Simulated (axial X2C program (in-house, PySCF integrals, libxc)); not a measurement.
**Relativistic diatomic calculation for PbNa**

System: PbNa, single determinant with M_S = 3/2 and |Λ| = 0.
Method: PBE50, spin-free X2C-1e, Pb dyall-cv3z, Na dyall-cv3z (cores contracted) (axial X2C program (in-house, PySCF integrals, libxc)).

## Input file
```
{"zs": [82, 11], "q": 0, "bas": ["dyall-cv3z", "dyall-cv3z"], "levels": ["PBE0", "HF", "PBE50"], "cc": true, "r0": 2.99, "thr": -1.0, "nmax": 90, "npts": 10, "nst": 2, "ntry": 6}
```

The line is the task of a batch: nuclear charges, charge, bases, the levels to run, a first guess of the distance and further settings. This report covers PBE50 without spin-orbit coupling. The log is that of the reference distance 2.944 Å.

The run was one of a batch that the task file lists, launched with:
```bash
python <driver script> task.json out
```

## Log
```
spin-free X2C-1e  PBE50
basis functions 234  fitting functions 1183  grid points 5086
iter        total energy     max residual
   1     -21048.143287504     2.16e-01
   2     -21048.147783078     6.41e-03
   3     -21048.147887567     2.13e-02
   4     -21048.148070571     8.08e-04
   5     -21048.148073964     2.18e-04
   6     -21048.148074965     2.10e-04
   7     -21048.148075026     4.48e-05
   8     -21048.148075050     2.65e-05
   9     -21048.148075051     3.76e-06
converged
one-electron -29130.60854712  Coulomb 8329.47351129  exact exchange -201.61916500  xc functional -207.52629415  nuclear repulsion 162.13241992
```

## The points of the curve

```tsv
R (Å)	E (hartree)	dipole (D; origin at the first atom, positive when the second is positive)	highest filled (eV)	lowest empty (eV)
2.767	−21048.146679	6.68	−4.88	−1.40
2.856	−21048.147801	6.88	−4.82	−1.43
2.944	−21048.148075	7.08	−4.77	−1.45
3.047	−21048.147580	7.30	−4.72	−1.48
3.150	−21048.146452	7.49	−4.67	−1.50
```

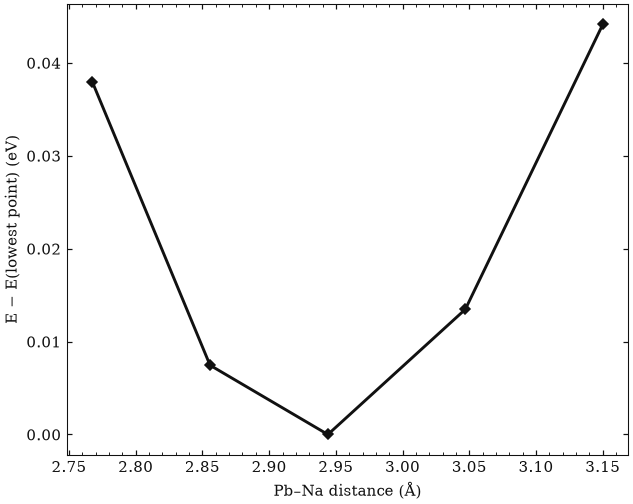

Fig. 1: Energy at 5 bond lengths, for one set of occupations held fixed; the line joins the points. A polynomial of degree 3 through 5 points gives rₑ = 2.933 Å, ωₑ = 175.0 cm⁻¹ and Bₑ = 0.09468 cm⁻¹. The minimum lies 1.09 eV below Pb + Na, each computed as one determinant at the same level.

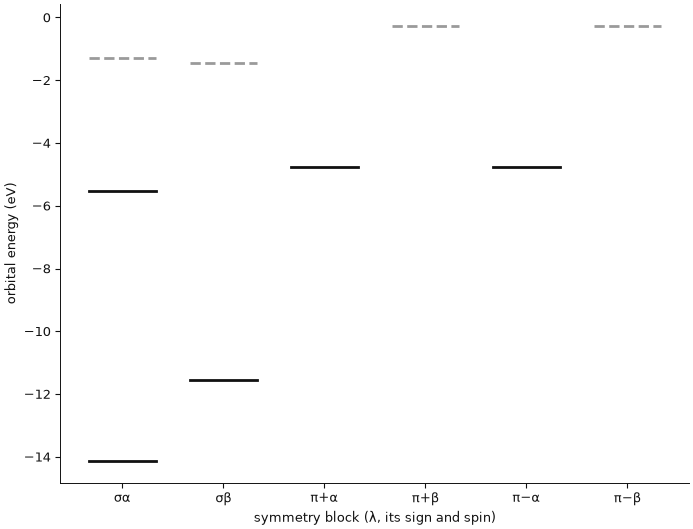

Fig. 2: Orbital energies near the frontier at 2.94 Å, filled (solid) and empty (dashed); a label such as π−α means λ = −1 and α spin. The highest filled orbital (π−α; 85 % Pb p, 9 % Na p) lies at −4.77 eV, the lowest empty one (σβ; 59 % Na s, 34 % Pb p) at −1.45 eV.

## Results in brief

- outcome: converged
- bond length rₑ: 2.933 Å
- ωₑ: 175.0 cm⁻¹
- energy at the minimum: −21048.14808 hartree
- depth below the fragments: 1.09 eV
- largest ⟨S²⟩ along the curve: 3.75
- hardware: 1 thread of Intel Xeon @ 2.50GHz (Skylake/Cascade Lake), 16 GiB of memory available, shared host
- wall time: 9 s
- peak memory: 0.54 GiB

## Remarks

To bear in mind: 5 of the 10 points asked for were kept.
